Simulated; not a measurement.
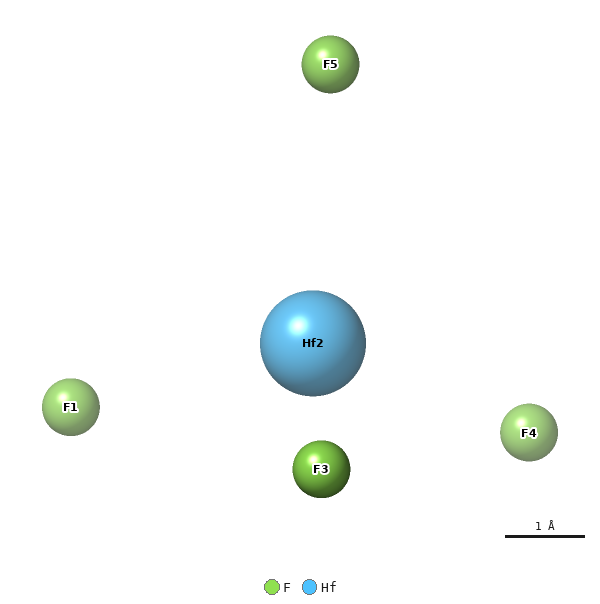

Fig. 1: The structure (ball-and-stick view, seen at an oblique angle; atoms are numbered from 1 in the order of the input). Sticks are drawn by distance; a stretched bond gets none, so the picture shows separate pieces.

Run report: HfF4, energy and gradient calculation

- system: HfF4
- method: PBE0-DH/jorge-DZP, RKS, dispersion D4

Some settings of this run were made unusual or wrong on purpose. Figures and captions count atoms from 1; the log counts them from 0 in places.

## The input
```yaml
crystal:
  periodic: [false, false, false]
  atoms:
    - {symbol: F, position_ang: [-1.717194, -0.211725, 3.139648]}
    - {symbol: Hf, position_ang: [-0.000000, 0.000000, -0.000000]}
    - {symbol: F, position_ang: [3.066799, -1.846640, 0.188481]}
    - {symbol: F, position_ang: [-2.065811, -1.375116, -2.586978]}
    - {symbol: F, position_ang: [0.716206, 3.433462, -0.741132]}
basis:
  gaussian: {orbitals: jorge-DZP.json}
hamiltonian: {xc: {name: PBE0-DH}, dispersion: {method: d4, functional: r2scan}}
correlation: {electrons: outside_noble_gas}
output: {forces: true}
```

Command:
```bash
dft run input.yaml --threads 1 --pin off --max-ram 3480MiB --events-out events.jsonl --progress --plain --runs-dir runs
```

## The program's output
```
Functional definition: PBE0-DH
  name "PBE0-DH"
  parameter a = 1/2
  parameter c = 1/8
  exchange = (1 - a)*pbe_x + a*exact_x
  correlation = (1 - c)*pbe_c + c*(mp2_os + mp2_ss)
1284 factors; integrals over basis functions are off by at most 4.2e-4 eV
mean field evaluation 1: about -400355.3418 eV, gradient 9.2e1 eV
mean field evaluation 2: about -400355.3501 eV, gradient 9.2e1 eV
mean field evaluation 4: about -399844.8888 eV, gradient 3.5e2 eV
mean field evaluation 8: about -400380.6769 eV, gradient 9.3e0 eV
mean field evaluation 16: about -400381.3570 eV, gradient 4.8e-5 eV
mean field evaluation 32: about -400381.3558 eV, gradient 1.6e-1 eV
mean field evaluation 64: about -400337.7092 eV, gradient 8.3e1 eV
mean field -400381.35695471 eV, -14713.7434798544 hartree, gradient 1.6e-6 eV, S^2 0.000000; 6 other end points of the search recorded, 0 dependent functions left out; unrestricted orbitals would lower it
38 core orbitals not correlated: weight in the atoms' cores, before any rotation towards them, 0.999 or more for the frozen orbitals, at most 0.000 for the correlated occupied ones
reference -400381.35697536 eV, -14713.7434806134 hartree; 16, 16 occupied and 66, 66 virtual orbitals, 1284 factors
second order -41.90602331 eV of doubles, -0.00000000 eV of singles
the calculation of the forces begins
Total energy: -400386.61018461 eV, -14713.9365324926 hartree
Atom 0 at    -1.717194    -0.211725     3.139648 Å, force     0.939623     0.115855    -1.717974 eV/Å
Atom 1 at    -0.000000     0.000000    -0.000000 Å, force     0.000057     0.000001     0.000006 eV/Å
Atom 2 at     3.066799    -1.846640     0.188481 Å, force    -1.678155     1.010482    -0.103139 eV/Å
Atom 3 at    -2.065811    -1.375116    -2.586978 Å, force     1.130384     0.752445     1.415560 eV/Å
Atom 4 at     0.716206     3.433462    -0.741132 Å, force    -0.391909    -1.878783     0.405546 eV/Å
Dipole moment:    -0.000012     0.000005    -0.000006 e Å
```

## What the run reported

```csv
quantity,value
outcome,converged
total energy,−14713.936532 hartree
SCF energy,−14713.743481 hartree
dispersion energy,−0.000550 hartree
basis functions,120
largest force,1.962 eV/Å
SCF solution under orbital rotations,stable within restricted orbitals
dipole moment,0.00 D
hardware,"1 thread of Arm Neoverse V2, 24 GiB of memory available, shared host"
wall time,37 s
peak memory,0.52 GiB
```

## Diagnosis

Some settings of this run were drawn to be unusual or wrong (geometry set to bohr read as angstrom (from PBE0-D4/def2-TZVP)). It converged; results that depend on the unusual settings are not reference values.
